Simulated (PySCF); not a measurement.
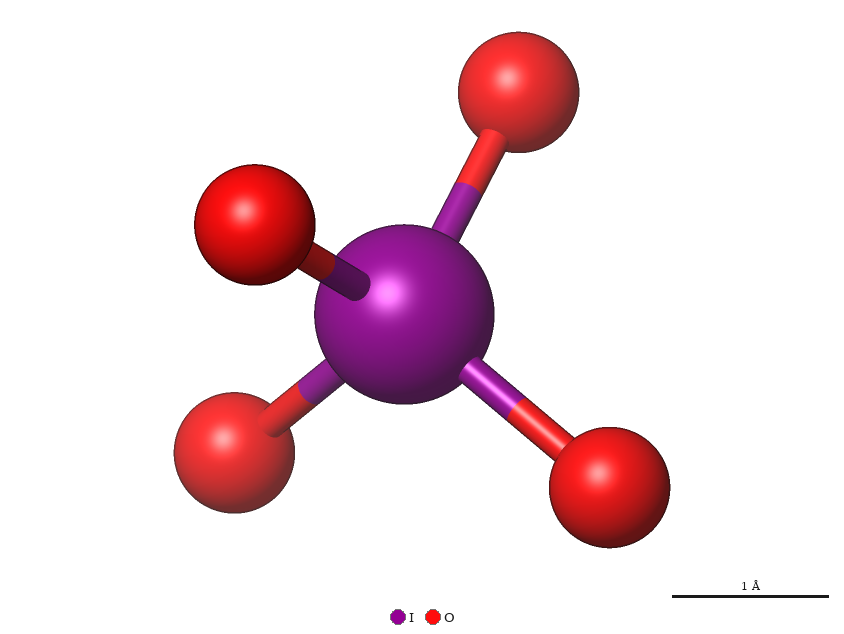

The picture shows a molecular structure as a ball-and-stick model. Every bond is drawn as one stick, whatever its order.

Charge −1, singlet.

> Which formula does it have?

IO4(-), 5 atoms: 1 iodine and 4 oxygen.

> How many sets of symmetry-equivalent atoms are there?

2: 1 I, 4 O.

> How many bonds of each kind are drawn?

4 I–O. Sticks follow a distance rule.

> Which point group does it belong to?

Td.

The parts below concern this one geometry. Atoms keep their numbers from picture to picture. Computed geometry: PBE0/def2-SVPD with core potentials optimisation.

### Shape

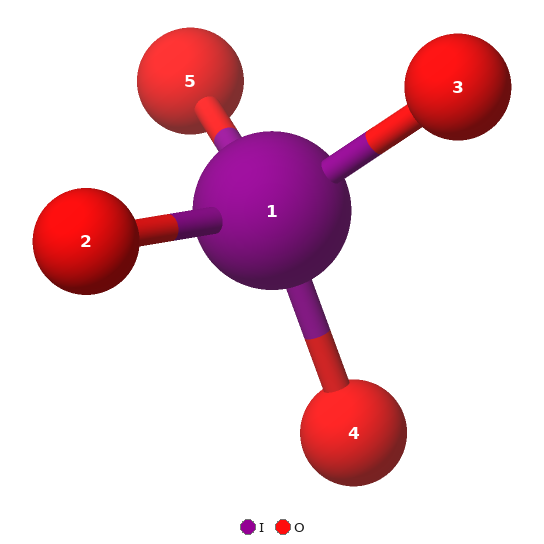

The atoms are numbered.

What are the angles O2–I1–O3?

```json
{"angle": "O2–I1–O3", "degrees": "109.5"}
```

### Vibrations

Harmonic vibrations computed with RKS-based PBE0, I def2-SVPD with ECP28, O def2-SVPD; scalar-relativistic core potentials; density fitting (PySCF 2.14.0) at a stationary point of the same level.

> List the wavenumbers.

9 modes: 246, 246, 309, 309, 309, 769, 815, 815, 815 cm⁻¹.

### Charges

The questions are on atomic polar tensor charges. Method: RKS-based PBE0, I def2-SVPD with ECP28, O def2-SVPD; scalar-relativistic core potentials; density fitting (PySCF 2.14.0).

Give the atomic polar tensor charges atom by atom.

| atom | value (e) |
| --- | --- |
| I1 | 2.04 |
| O2 | −0.76 |
| O3 | −0.76 |
| O4 | −0.76 |
| O5 | −0.76 |

### Thermal motion

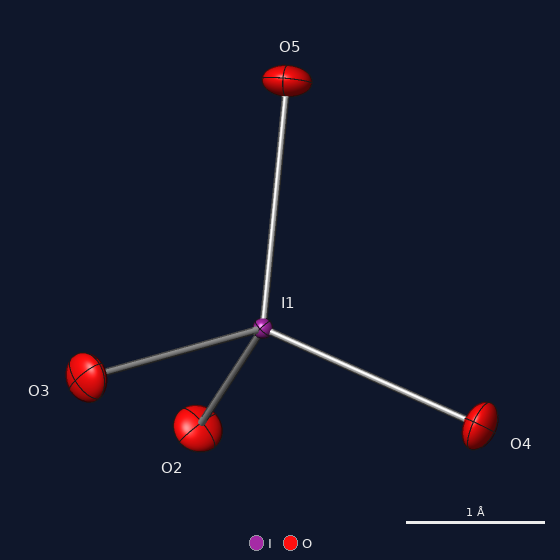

Displacement ellipsoids at the 50 % level, enlarged 2 times, from the internal vibrations of the free molecule (harmonic, no overall translation or rotation; no half-axis is drawn under 0.075 Å). Vibrations computed with RKS-based PBE0, I def2-SVPD with ECP28, O def2-SVPD; scalar-relativistic core potentials; density fitting (PySCF 2.14.0). Temperature: 298 K.

> Which atom has the largest mean-square displacement?

O2, O3, O4, O5, with U_eq = 0.0029 Å².

Give the displacement parameters, one line for each set of equivalent atoms.

```csv
atom,U_eq (Å²),rms amplitudes (Å)
I1,0.00015,"0.012, 0.012, 0.012"
"O2, O3, O4, O5",0.0029,"0.037, 0.060, 0.060"
```

Time and hardware: the PySCF run behind this (5 atoms in its input) took 37 s of wall time on 4 threads of Intel Xeon Platinum 8259CL (Skylake/Cascade Lake). The host was shared, so the time is rough.
